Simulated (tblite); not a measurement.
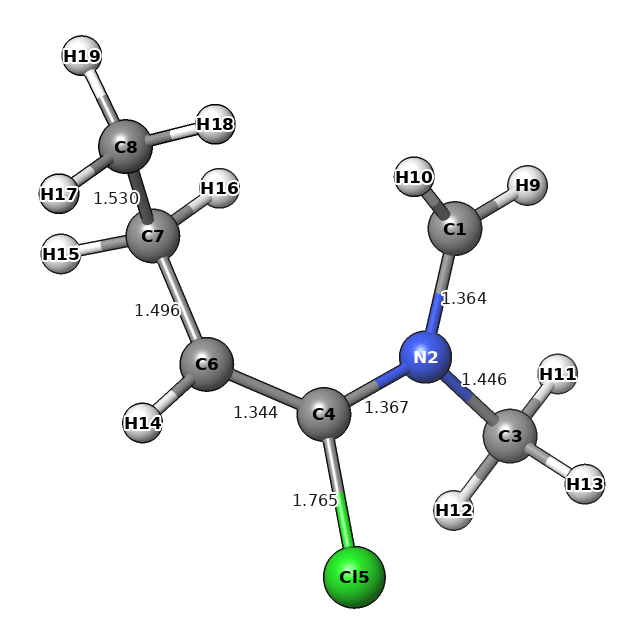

Bond lengths are marked in Å; every bond is drawn as one stick. Charge 0, doublet. Computed geometry: GFN2-xTB optimisation. A GFN2-xTB frequency run at this geometry shows a minimum.

Q: Assign a bond order to each marked bond.

A: C1–N2 single; N2–C3 single; N2–C4 single; C4–Cl5 single; C4–C6 double; C6–C7 single; C7–C8 single. This is one Lewis structure.

Q: Give the structure as SMILES.

A: [CH2]N(C)/C(Cl)=C\CC

Cost: the GFN2-xTB harmonic vibrations run behind this (19 atoms in its input) needed 0.81 s on one thread of Arm Neoverse V1, with a peak memory of 0.17 GiB. The host was shared, so the time is rough.
